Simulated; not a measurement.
# HfB2/AlN/NbN: conductance for both polarities, part 6 of 7

Aim: does the conductance of HfB2/AlN/NbN change when the barrier's polarity is reversed? The lower electrode is HfB2 AlB2(0001), the upper one NbN rock salt(111); the barrier is AlN zinc blende(111) (whole bilayers). In the first transport cell, after relaxation, the nearest pair of electrode and barrier is B–N at 1.61 Å, along the normal, at the lower face and Nb–Al at 3.17 Å, at a slant, at the upper one. All share a net of side 3.15 Å, which strains the lower electrode by +0.0 %, the upper one by +0.8 % and the barrier by +1.2 %, against typed lattice constants near PBE's. The first steps treat the bulk electrodes alone.

PBE DFT, plane waves, PAW files (the session's first sound run).

So far, transmission at the Fermi level (a spin, zone mean): step 5 (T(E) of the junction, polarity N face on the lower electrode, gap between the …) 0.00277; step 6 (conductance on a fine mesh, polarity N face on the lower electrode, gap between …) 9.8e-4. Also channels of the lower lead: step 5 0.340; step 6 0.314.

### 8. T(E) of the junction, polarity Al face on the lower electrode, gap between the electrodes 12.39 Å

This step: PBE DFT, plane waves, PAW files; ballistic transmission by layer matching between semi-infinite leads.

System of this step: HfB2/AlN/NbN. The cell holds 46 atoms: 16 B, 7 Hf, 4 Al, 11 N and 8 Nb. Cell: a = 3.150 Å, b = 3.150 Å, c = 68.500 Å, α = 90.0°, β = 90.0°, γ = 120.0°. Regions: left electrode, 23 atoms (16 B and 7 Hf); barrier, 8 atoms (4 Al and 4 N); right electrode, 15 atoms (8 Nb and 7 N). Vacuum lies along c.

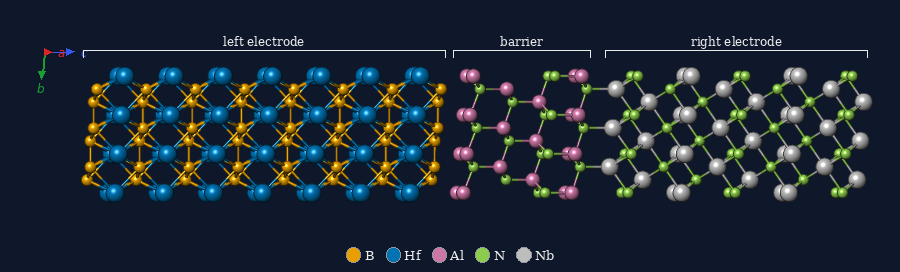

The cell of this step (boron orange, hafnium blue, aluminium pink, nitrogen green, niobium light grey). Bonds to atoms that aren't drawn are left out. 1×3×1 cells are drawn. Some periodic images of atoms are drawn too.

A wide window again for the changed junction, to set beside the first polarity.

Input file input.yaml:

```yaml
crystal:
  lattice:
    - [3.15, 0.0, 0.0]
    - [-1.575, 2.7279800219, 0.0]
    - [0.0, 0.0, 68.4997541287]
  atoms:
    - { symbol: B, position: [0.33333333, 0.66666667, 0.1021901478] }
    - { symbol: B, position: [0.66666667, 0.33333333, 0.1021901478] }
    - { symbol: Hf, position: [0.0, 0.0, 0.1276302437] }
    - { symbol: B, position: [0.33333333, 0.66666667, 0.1530703395] }
    - { symbol: B, position: [0.66666667, 0.33333333, 0.1530703395] }
    - { symbol: Hf, position: [0.0, 0.0, 0.1785104354] }
    - { symbol: B, position: [0.33333333, 0.66666667, 0.2039505312] }
    - { symbol: B, position: [0.66666667, 0.33333333, 0.2039505312] }
    - { symbol: Hf, position: [0.0, 0.0, 0.2293906271] }
    - { symbol: B, position: [0.33333333, 0.66666667, 0.254830723] }
    - { symbol: B, position: [0.66666667, 0.33333333, 0.254830723] }
    - { symbol: Hf, position: [0.0, 0.0, 0.2802708188] }
    - { symbol: B, position: [0.33333333, 0.66666667, 0.3057109147] }
    - { symbol: B, position: [0.66666667, 0.33333333, 0.3057109147] }
    - { symbol: Hf, position: [0.0, 0.0, 0.3311510105] }
    - { symbol: B, position: [0.33333333, 0.66666667, 0.3565911064] }
    - { symbol: B, position: [0.66666667, 0.33333333, 0.3565911064] }
    - { symbol: Hf, position: [0.0, 0.0, 0.3820312022] }
    - { symbol: B, position: [0.33333333, 0.66666667, 0.4074712981] }
    - { symbol: B, position: [0.66666667, 0.33333333, 0.4074712981] }
    - { symbol: Hf, position: [0.0, 0.0, 0.432911394] }
    - { symbol: B, position: [0.33333333, 0.66666667, 0.4581276912] }
    - { symbol: B, position: [0.66666667, 0.33333333, 0.4576637984] }
    - { symbol: Al, position: [0.0, 0.0, 0.4877289258] }
    - { symbol: "N", position: [0.66666667, 0.33333333, 0.4979324535] }
    - { symbol: Al, position: [0.66666667, 0.33333333, 0.5257171406] }
    - { symbol: "N", position: [0.33333333, 0.66666667, 0.5349383034] }
    - { symbol: Al, position: [0.33333333, 0.66666667, 0.5626892457] }
    - { symbol: "N", position: [0.0, 0.0, 0.5719100018] }
    - { symbol: Al, position: [0.0, 0.0, 0.5997241296] }
    - { symbol: "N", position: [0.66666667, 0.33333333, 0.6082514284] }
    - { symbol: Nb, position: [0.66666667, 0.33333333, 0.6387612368] }
    - { symbol: "N", position: [0.0, 0.0, 0.6577411352] }
    - { symbol: Nb, position: [0.33333333, 0.66666667, 0.6762079596] }
    - { symbol: "N", position: [0.66666667, 0.33333333, 0.694674784] }
    - { symbol: Nb, position: [0.0, 0.0, 0.7131416084] }
    - { symbol: "N", position: [0.33333333, 0.66666667, 0.7316084327] }
    - { symbol: Nb, position: [0.66666667, 0.33333333, 0.7500752571] }
    - { symbol: "N", position: [0.0, 0.0, 0.7685420815] }
    - { symbol: Nb, position: [0.33333333, 0.66666667, 0.7870089059] }
    - { symbol: "N", position: [0.66666667, 0.33333333, 0.8054757303] }
    - { symbol: Nb, position: [0.0, 0.0, 0.8239425546] }
    - { symbol: "N", position: [0.33333333, 0.66666667, 0.842409379] }
    - { symbol: Nb, position: [0.66666667, 0.33333333, 0.8608762034] }
    - { symbol: "N", position: [0.0, 0.0, 0.8793430278] }
    - { symbol: Nb, position: [0.33333333, 0.66666667, 0.8978098522] }
kpoints:
  mp_grid: { grid: [12, 12, 1] }
scf:
  occupations: { method: fermi_dirac, width: 0.1 }
  max_iter: 150
hamiltonian:
  xc: pbe
output:
  transmission:
    kmesh: [12, 12]
    e_range: [-4, 2]
    de: 0.1
    leads: [[9, 12], [38, 40]]
  dos: { projected: true, e_range: [-6, 5], de: 0.05 }
  write_potential: true
  write_density: true
  volumetric_format: npy
```

Launch:

```console
> dft run input.yaml --threads 4 --pin off --max-ram 12288MiB --backend cpu --events-out ev --progress --plain --runs-dir out
```

Numbers of over 12 decimals in the logs are rounded to 6 here.

What it wrote:

```text
[...]
Crystal: 46 atoms, lattice volume = 588.628 Å³
Basis set: ecut = 420 eV, 11389 PW (Γ)
Bands: 247, of which v1, the nominal top of the filled ones, is band 201 counted from 1 (200 counted from 0)
Symmetry: 6 space group operations
[...]
k-points: 19 of 144 (time reversal used)
[...]
SCF iter   1: F=—  HF=-155378.033114 eV  |F-HF|=—  |Δ(HF+E_count)|=         —  Δρ=1.29e-2  dr2=1.22e2  ethr=1.77e-3  ⟨swp⟩=7.8  Hψ=21244  notcnv=0  defer=101
[...]
SCF iter  11: F=-155377.355811 eV  HF=-155377.355811 eV  |F-HF|=1.26e-8  |Δ(HF+E_count)|=   9.43e-9  Δρ=8.71e-7  dr2=1.80e-8  ethr=2.49e-11  ⟨swp⟩=16.6  Hψ=15895  notcnv=0
SCF 1 converged in 11 iterations: F = -155377.355811 eV  dr2 = 1.80e-8
[...]
transmission: 116 of 1121 steps passed
transmission: 226 of 1121 steps passed
[...]
transmission: 1121 of 1121 steps passed
[...]
SCF converged after 11 iterations
Free energy (F): -155377.355811 eV
[...]
Internal energy: -155376.927103 eV  (E = F + TS)
E sigma→0 (E₀):  -155377.141457 eV
Entropy (-TS):   -0.428708 eV (-9.320 meV/atom)
Fermi energy:    13.414045 eV
[...]
--- Band table (eV; the first three rows and the last of 19) ---
  k-point 0: bands = [... 197 lower, 12.9455, 13.1212, 13.1631, 13.3758, 13.3758, 13.5259, 13.5259, 13.6986, ... 42 higher]
  k-point 1: bands = [... 197 lower, 12.9795, 13.0048, 13.0836, 13.1947, 13.2669, 13.5075, 13.5203, 13.5517, ... 42 higher]
  k-point 2: bands = [... 197 lower, 12.7985, 12.8571, 12.9562, 13.0545, 13.2911, 13.4324, 13.4436, 13.4757, ... 42 higher]
  k-point 18: bands = [... 197 lower, 12.9944, 13.1630, 13.1899, 13.5212, 13.7727, 13.7727, 13.8048, 13.8377, ... 42 higher]
--- Transmission ---
  basis      : 73 plane waves across, 59 finite elements along
  points     : 19, standing for a mesh of 12 x 12
[...]
channels       : 3.402778e-1 a spin
[...]
slowest decay  : 0.1008 /Å at (0.2500, 0.1667)
[...]
channels       : 1.763889e0 a spin
[...]
slowest decay  : 0.0282 /Å at (0.3333, 0.3333)
  junction   : crystal 0 to crystal 1, 20.77 to 51.26 Å
    transmission   : 8.122047e-5 a spin
[...]
```

It took 5.1 min on 4 threads of Arm Neoverse V1, shared host; peak memory 4.9 GiB.

This step gave:

```yaml
free_energy: -155377.3558 eV
fermi_energy: 13.41 eV
transmission_at_the_fermi_level_a_spin_zone_mean: 8.12e-5
channels_of_the_lower_lead: 0.3403
channels_of_the_upper_lead: 1.764
potential_step_in_the_lower_lead: 74.8 meV
potential_step_in_the_upper_lead: 19.1 meV
```

One spin. Table of transmission, zone mean by energy, zero at the Fermi level:

```tsv
energy (eV)	transmission, zone mean
-4.0000	4.2e-4
-3.8000	0.0181
-3.6000	0.0295
-3.5000	0.0140
-3.3000	0.00384
-3.0000	0.00827
-2.8000	0.130
-2.7000	0.144
-2.5000	0.0414
-2.3000	0.0293
-2.1000	0.0447
-2.0000	0.0298
-1.8000	0.00965
-1.5000	0.00177
-1.3000	0.00107
-1.0000	3.7e-4
-0.8000	2.4e-4
-0.5000	4.4e-5
-0.3000	4.5e-5
0.0000	8.1e-5
0.2000	1.1e-4
0.5000	9.1e-5
0.7000	9.2e-5
1.0000	1.3e-4
1.2000	3.8e-4
1.5000	4.6e-4
1.7000	0.00837
2.0000	0.00126
```

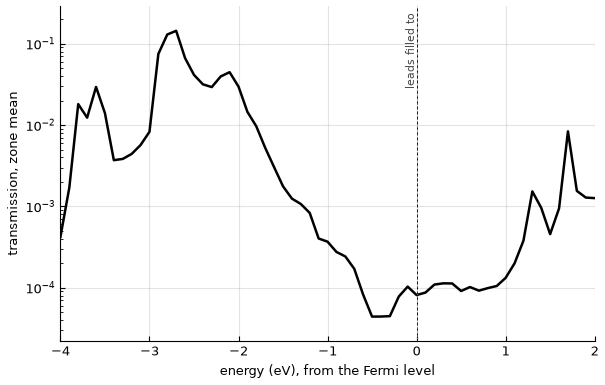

Transmission, zone mean, plotted against energy.

One spin. Open channels, zone mean against energy, zero at the Fermi level:

```tsv
energy (eV)	lower lead	upper lead
-4.0000	1.15	0.167
-3.8000	1.40	0.208
-3.5000	1.07	0.333
-3.3000	0.507	0.417
-3.0000	0.368	0.396
-2.8000	0.688	0.646
-2.5000	0.646	0.729
-2.3000	0.729	0.729
-2.0000	0.854	0.951
-1.8000	0.812	1.08
-1.5000	0.521	1.33
-1.3000	0.604	1.38
-1.0000	0.632	1.46
-0.8000	0.632	1.54
-0.5000	0.215	1.83
-0.3000	0.257	1.83
0.0000	0.340	1.76
0.2000	0.340	2.01
0.5000	0.688	1.97
0.7000	0.688	2.26
1.0000	1.02	2.35
1.2000	1.12	2.60
1.5000	1.33	2.76
1.7000	1.62	2.90
2.0000	1.60	2.37
```

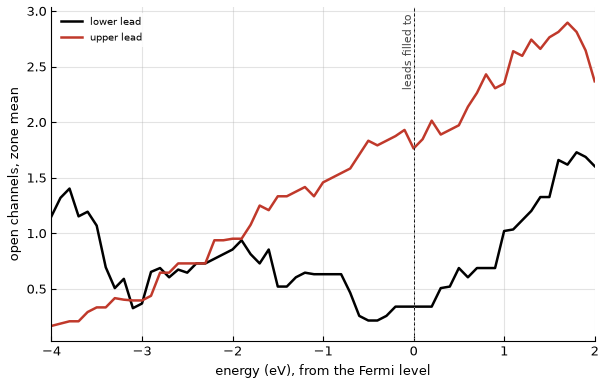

Open channels, zone mean, plotted against energy.

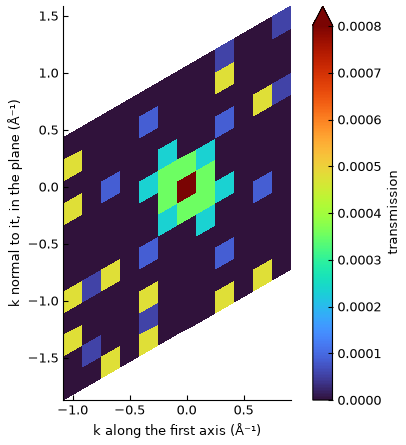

Transmission over k1 and k2. At 0.0000 eV from the Fermi level.

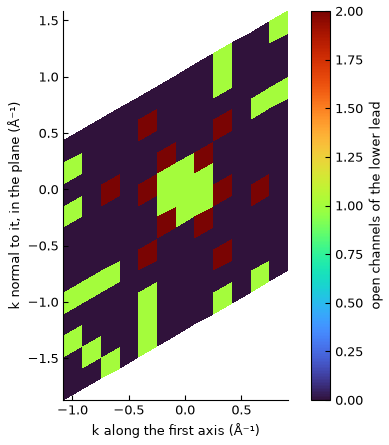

Open channels of the lower lead over k1 and k2. At 0.0000 eV from the Fermi level.

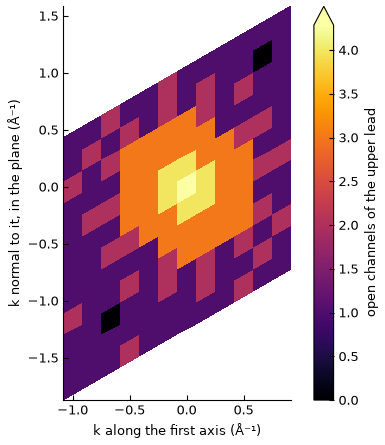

Open channels of the upper lead over k1 and k2. At 0.0000 eV from the Fermi level.

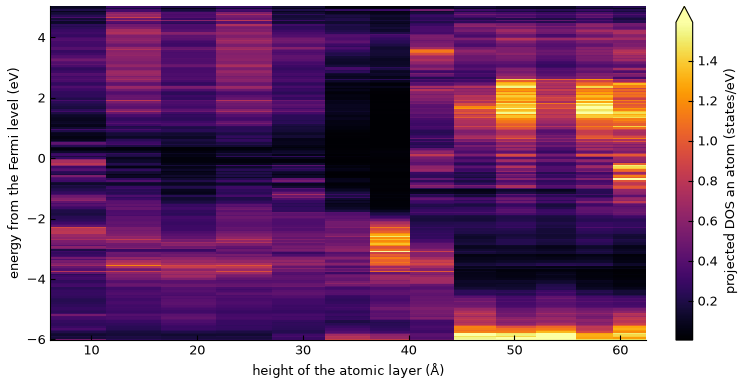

Projected DOS an atom over height of the atomic layer and energy from the Fermi level. Layers: B2 Hf B2 Hf B2 Hf B2 Hf B2 Hf B2 Hf B2 Hf B2 Al N Al N Al N Al N Nb N Nb N Nb N Nb N Nb N Nb N Nb N Nb; projections on atoms miss part of the total, and the computed bands can run out at the top of the range; a column is the mean of 3 neighbouring layers, the last of those left over.

At the Fermi level the transmission is 8.1e-5, as a zone mean for one spin on this coarse mesh. At the Fermi level the layers of this cell's barrier hold from 0.0042 to 0.13 states an eV and atom. In the worse lead the potential repeats within 75 meV, which the program flags as too much for a lead, so G carries that doubt.

### 9. Conductance, polarity Al face on the lower electrode, gap between the electrodes 12.39 Å

The conductance of the changed junction, on the mesh and energies of the first conductance run.

input.yaml: that of step 8 with these lines changed.

```diff
@@ -61,9 +61,5 @@
   transmission:
-    kmesh: [12, 12]
-    e_range: [-4, 2]
-    de: 0.1
+    kmesh: [30, 30]
+    e_range: [-0.26, 0.27]
+    de: 0.0375
     leads: [[9, 12], [38, 40]]
-  dos: { projected: true, e_range: [-6, 5], de: 0.05 }
-  write_potential: true
-  write_density: true
-  volumetric_format: npy
```

What it wrote:

```text
[...]
Crystal: 46 atoms, lattice volume = 588.628 Å³
Basis set: ecut = 420 eV, 11389 PW (Γ)
Bands: 247, of which v1, the nominal top of the filled ones, is band 201 counted from 1 (200 counted from 0)
Symmetry: 6 space group operations
[...]
k-points: 19 of 144 (time reversal used)
[...]
SCF iter   1: F=—  HF=-155378.033114 eV  |F-HF|=—  |Δ(HF+E_count)|=         —  Δρ=1.29e-2  dr2=1.22e2  ethr=1.77e-3  ⟨swp⟩=7.8  Hψ=21244  notcnv=0  defer=101
[...]
SCF iter  11: F=-155377.355811 eV  HF=-155377.355811 eV  |F-HF|=1.26e-8  |Δ(HF+E_count)|=   9.43e-9  Δρ=8.71e-7  dr2=1.80e-8  ethr=2.49e-11  ⟨swp⟩=16.6  Hψ=15895  notcnv=0
SCF 1 converged in 11 iterations: F = -155377.355811 eV  dr2 = 1.80e-8
[...]
transmission: 468 of 4641 steps passed
transmission: 931 of 4641 steps passed
[...]
transmission: 4641 of 4641 steps passed
SCF converged after 11 iterations
Free energy (F): -155377.355811 eV
[...]
Internal energy: -155376.927103 eV  (E = F + TS)
E sigma→0 (E₀):  -155377.141457 eV
Entropy (-TS):   -0.428708 eV (-9.320 meV/atom)
Fermi energy:    13.414045 eV
[...]
--- Band table (eV; the first three rows and the last of 19) ---
  k-point 0: bands = [... 197 lower, 12.9455, 13.1212, 13.1631, 13.3758, 13.3758, 13.5259, 13.5259, 13.6986, ... 42 higher]
  k-point 1: bands = [... 197 lower, 12.9795, 13.0048, 13.0836, 13.1947, 13.2669, 13.5075, 13.5203, 13.5517, ... 42 higher]
  k-point 2: bands = [... 197 lower, 12.7985, 12.8571, 12.9562, 13.0545, 13.2911, 13.4324, 13.4436, 13.4757, ... 42 higher]
  k-point 18: bands = [... 197 lower, 12.9944, 13.1630, 13.1899, 13.5212, 13.7727, 13.7727, 13.8048, 13.8377, ... 42 higher]
--- Transmission ---
  basis      : 73 plane waves across, 51 finite elements along
  points     : 91, standing for a mesh of 30 x 30
[...]
filled         : 105.7 meV under the level at which it is neutral
    channels       : 3.344444e-1 a spin
[...]
slowest decay  : 0.0181 /Å at (0.4333, 0.1333)
[...]
filled         : 4.6 meV under the level at which it is neutral
    channels       : 1.842222e0 a spin
[...]
slowest decay  : 0.0065 /Å at (0.2667, 0.1667)
  junction   : crystal 0 to crystal 1, 20.77 to 51.26 Å
    transmission   : 1.115142e-4 a spin
[...]
resistance     : 9.2089e0 Ω µm² beyond half of each lead's own
```

Wall time 4.8 min (4 threads); peak memory 4.1 GiB; 18 min of CPU time.

Numbers from this step:

- transmission at the Fermi level (a spin, zone mean): 1.12e-4
- channels of the lower lead: 0.3344
- channels of the upper lead: 1.842
- ballistic conductance of the lower lead: 2.87e14 S/m²
- junction conductance: 1.09e11 S/m²
- error estimates by source, in the log's order: 3, 0, 33.8, 89.4, 13.6 %
- resistance-area product beyond the leads: 9.209 Ω um²

One spin. Table of transmission, zone mean by energy, zero at the Fermi level:

```tsv
energy (eV)	transmission, zone mean
-0.260	4.3e-5
-0.223	4.6e-5
-0.185	5.6e-5
-0.147	1.1e-4
-0.110	1.3e-4
-0.072	1.2e-4
-0.035	1.1e-4
0.003	1.1e-4
0.040	1.4e-4
0.077	9.1e-5
0.115	9.3e-5
0.152	9.3e-5
0.190	8.8e-5
0.228	8.6e-5
0.265	8.8e-5
```

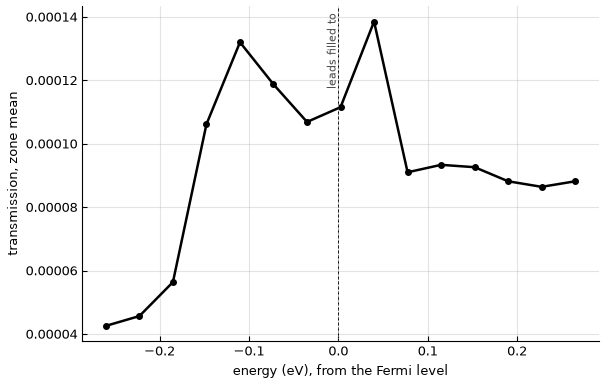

Transmission, zone mean against energy.

One spin. The open channels, zone mean by energy, zero at the Fermi level:

```tsv
energy (eV)	lower lead	upper lead
-0.260	0.194	1.82
-0.223	0.208	1.87
-0.185	0.208	1.88
-0.147	0.214	1.89
-0.110	0.268	1.92
-0.072	0.268	1.81
-0.035	0.308	1.82
0.003	0.334	1.84
0.040	0.334	1.86
0.077	0.321	1.86
0.115	0.328	1.82
0.152	0.354	1.88
0.190	0.421	1.90
0.228	0.401	1.95
0.265	0.401	1.91
```

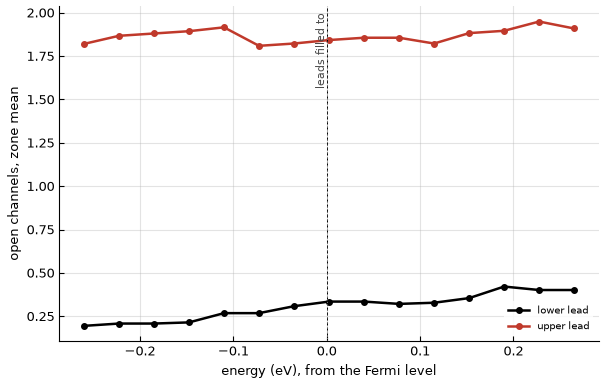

Open channels, zone mean against energy.

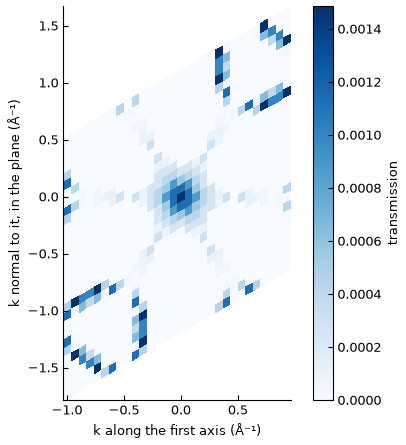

Transmission over k1 and k2. At 0.0025 eV from the Fermi level.

G = 1.1e11 S/m² (1/G = 9.21 Ω µm²), 0.095 times the step before of this kind. The largest error estimate is 89 %, from the leads' potential steps. In the worse lead the potential repeats within 75 meV, which the program flags as too much for a lead, so G carries that doubt.

### 10. Electroresistance

This step: Tunnel electroresistance (G_up - G_down) / G_down from the conductances of both polarities, PBE DFT, plane waves, PAW files.

No new run: the two polarities are divided.

Numbers from this step:

| Quantity | Value |
| --- | --- |
| conductance, first polarity (S/m²) | 1.14e12 |
| conductance, second polarity (S/m²) | 1.09e11 |
| electroresistance | 950 % |

The two conductances carry error estimates of up to 244 % and 89 %, which the ratio inherits.

(Continued in part 7 of 7.)

[Logs are printed without paths, hosts, clocks, repeated set-up lines and the standing remarks that a program may print on its own settings, such as how far it seeks lower states.]

[Hosts, paths, dates, database ids (printed as entryN), source tags and the programs' standing remarks are cut or masked in the printed files.]
